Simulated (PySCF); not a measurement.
System: C₇H₁₆N₂Si.

```xyz
26

C     3.2882   -0.8447    1.1714
C     2.1401   -1.3142    0.6835
C     1.4314   -0.7735   -0.5229
N    -0.0058   -0.5997   -0.3375
N    -0.6100   -1.8092   -0.1457
C    -1.8563   -1.9882   -0.3651
C    -2.8632   -1.0435   -0.9387
Si   -0.5800    0.9757    0.2531
C     0.6779    1.7264    1.4260
C    -0.8771    2.1863   -1.1532
H     3.7998    0.0097    0.7140
H     3.7668   -1.2955    2.0450
H     1.6400   -2.1687    1.1531
H     1.5845   -1.4600   -1.3751
H     1.8684    0.1922   -0.8265
H    -2.1955   -3.0116   -0.1563
H    -3.5413   -1.5960   -1.6070
H    -2.3721   -0.2507   -1.5227
H    -3.4882   -0.5616   -0.1701
H    -1.8420    0.7101    1.0024
H     0.2670    2.6588    1.8463
H     0.9096    1.0424    2.2552
H     1.6236    1.9760    0.9214
H    -1.6536    1.8411   -1.8515
H     0.0510    2.3341   -1.7285
H    -1.1852    3.1676   -0.7575
```

Geometry: PBE0-D3(BJ)/def2-SVP.

Computed with PBE0/pcSseg-1, SCF density, gas phase, non-relativistic (PySCF).

**Predict the electron density and electron localisation function between the atoms.**

C–N (1.28 Å): ρ is about 2.7 e/Å³ halfway; the ELF peaks at about 0.90 between the atoms (a covalent bond).
N–N (1.37 Å): the density is about 2.4 e/Å³ at the midpoint; the ELF peaks at about 0.90 between the atoms, as expected for a covalent bond.
C–H (1.10 Å): ρ at the midpoint is about 2 e/Å³; the ELF climbs to about 1 towards the hydrogen, as it does in any bond to H (a covalent bond by its length).

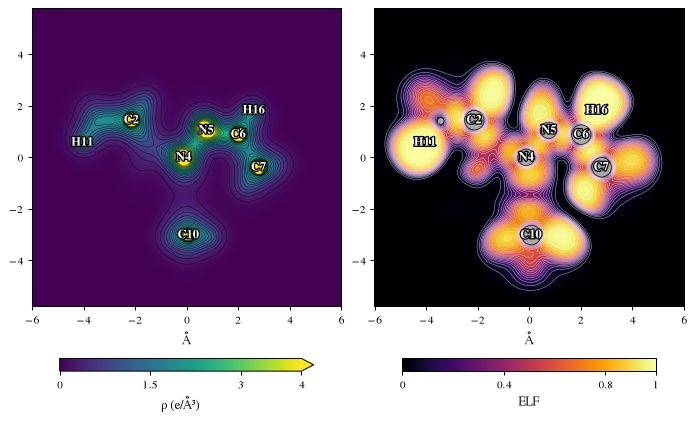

Computed electron density and electron localisation function on the plane of atoms C7, C6 and H16, in this order. Grey discs cover the atomic cores in the ELF map. 

Cost: the PBE0/pcSseg-1 NMR shielding run behind this (26 atoms in its input) took 66 s on one thread of Arm Neoverse V2, with a peak memory of 1.3 GiB. The host was shared with other jobs, which can slow a run.
